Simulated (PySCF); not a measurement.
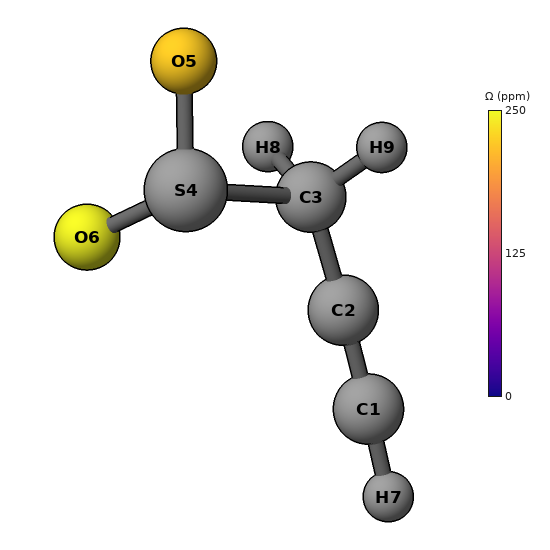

The O atoms are coloured by the span of their shielding tensor. The species has charge −1 and is a spin singlet. The geometry was computed by an optimisation with PBE0-D3(BJ)/def2-SVP. No frequency run is at hand to confirm it as a minimum. Method: GIAO PBE0/pcSseg-1 NMR shielding, non-relativistic, gas phase (PySCF 2.14.0). Principal shieldings σ11 ≤ σ22 ≤ σ33, span Ω = σ33 − σ11, skew κ = 3(σiso − σ22)/Ω.

> Which O atom has the most anisotropic shielding?

O6, with a span of 246 ppm.

Give the shielding tensors of the O atoms.

```csv
atom,σ11,σ22,σ33,σiso,Ω,κ
O5,−60.8,−5.0,162.8,32.3,223.6,0.50
O6,−75.9,47.8,170.4,47.4,246.3,0.00
```

Shieldings and span in ppm.

Timing: the PBE0/pcSseg-1 NMR shielding run behind this (9 atoms in its input) took 8.5 s of wall time on one thread (processor not recorded).
